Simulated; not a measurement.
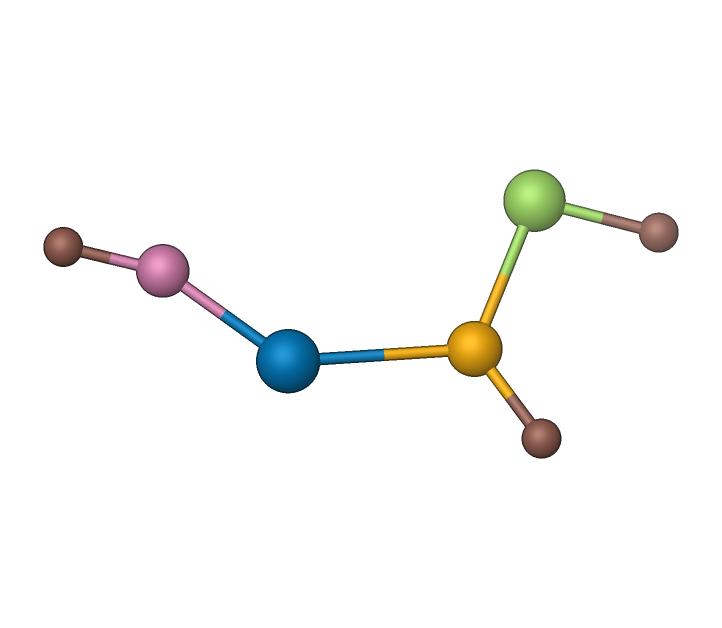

Every bond is drawn as one stick, whatever its order. Colours: carbon pink, silicon blue, boron orange, sulfur green, hydrogen brown.

Identify the structure.

Formula CH3BSSi. All atoms lie on one plane. Coordination: 1 C bent; 1 Si bent; 1 B trigonal planar; 1 S bent.

The parts below concern this one geometry. Atoms keep their numbers from picture to picture. The geometry was computed by an optimisation with PBE0-D4/def2-TZVP. No frequency run is at hand to confirm it as a minimum.

## Dipole moment

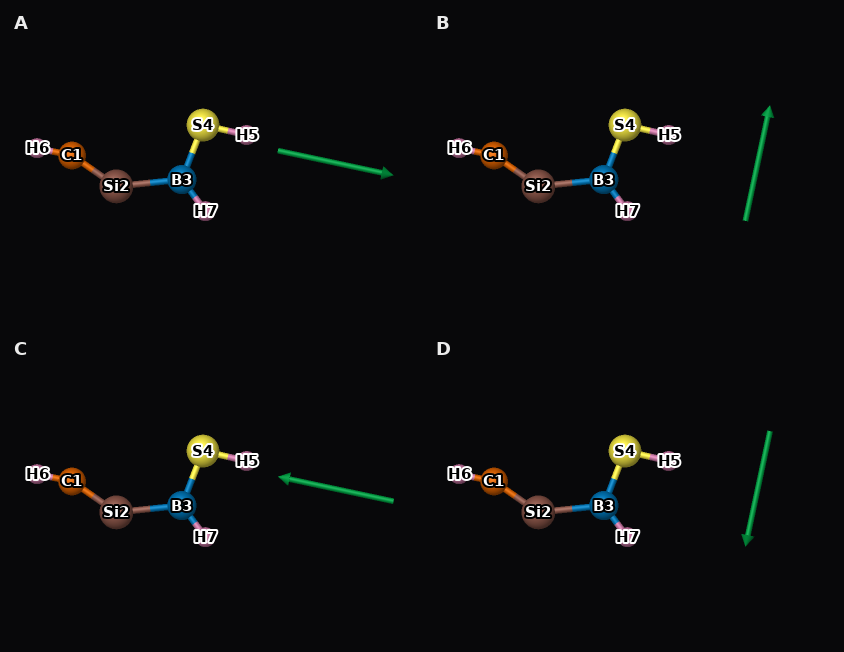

The same molecule four times, each with an arrow. No frequency run is at hand to confirm it as a minimum. Level of theory: RKS PBE0-D4/def2-TZVP.

Which arrow points along the dipole moment, from the negative to the positive end?

Answer. A. The dipole moment is 2.65 D; it points from the side of H6 to the side of H5 (the outermost atoms at the two ends).

## Charges

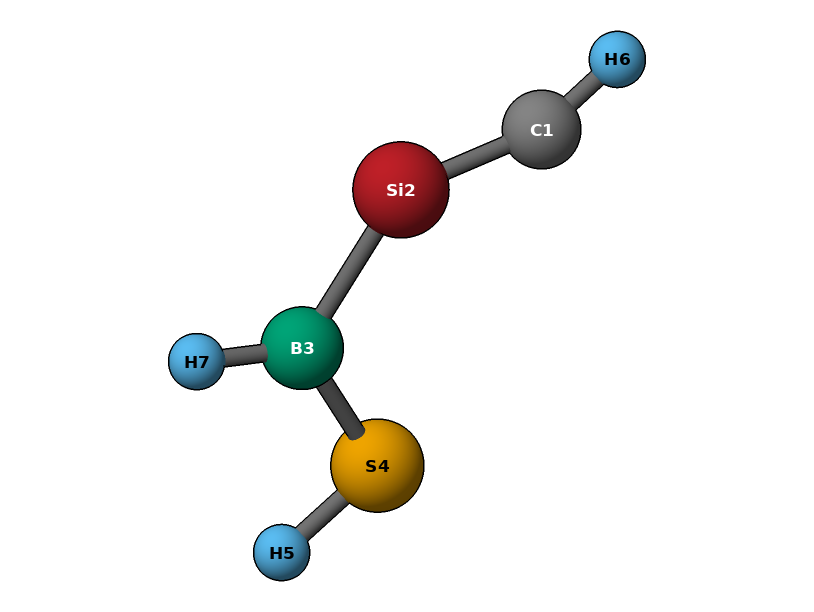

The questions are on Mulliken charges. No frequency run is at hand to confirm it as a minimum. Properties computed with RKS PBE0-D4/def2-TZVP.

Which atom carries the highest charge (most positive or least negative)?

Answer. H6 (0.17 e).

And the lowest?

Answer. C1 (−0.31 e).

Give the Mulliken charges atom by atom.

```tsv
atom	value (e)
C1	−0.31
Si2	0.02
B3	−0.03
S4	−0.08
H5	0.16
H6	0.17
H7	0.06
```

## Electronic properties

No frequency run is at hand to confirm it as a minimum. Method: RKS r2SCAN-D4/def2-TZVPP.

Estimate the dispersion correction.

Answer. −3.8 kJ/mol.

Mulliken values depend strongly on the basis set and can even reverse the polarity of a bond.

Wall-clock times with 7 atoms in the input: r2SCAN-D4/def2-TZVPP, 4.1 s; PBE0-D4/def2-TZVP, 24 s. They ran on 2 threads of Arm Neoverse V2. Launch command: `dft run in.yaml --threads 2 --pin off --events-out ev --progress --plain --max-ram 4352MiB`. Each time covers all that its run computed. The hosts were shared with other jobs. The program was a development build.
